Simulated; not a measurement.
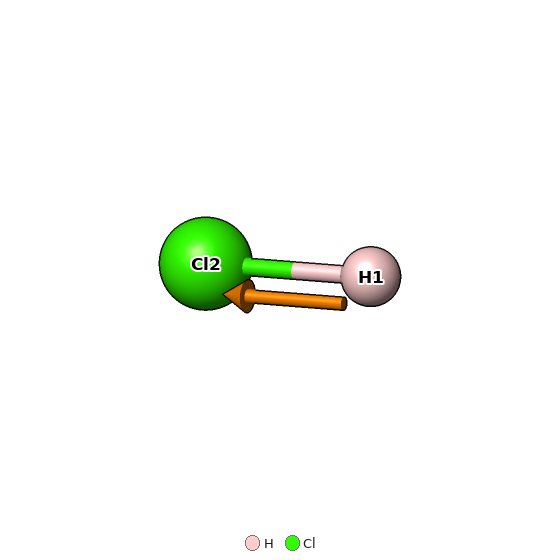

The arrows show one normal mode. Harmonic vibrations computed with RKS PBE0-D4/def2-TZVP at a stationary point of the same level.

### What kind of motion is it?

Mostly Cl–H stretching.

### Estimate its harmonic wavenumber.

2998 cm⁻¹; it is mode 1 of 1 counted from the lowest.

The PBE0-D4/def2-TZVP vibrational analysis behind this (2 atoms in its input) needed 1.7 s on 8 threads of Intel Xeon at 2.7 GHz. The host was shared with other jobs. The program was a development build.
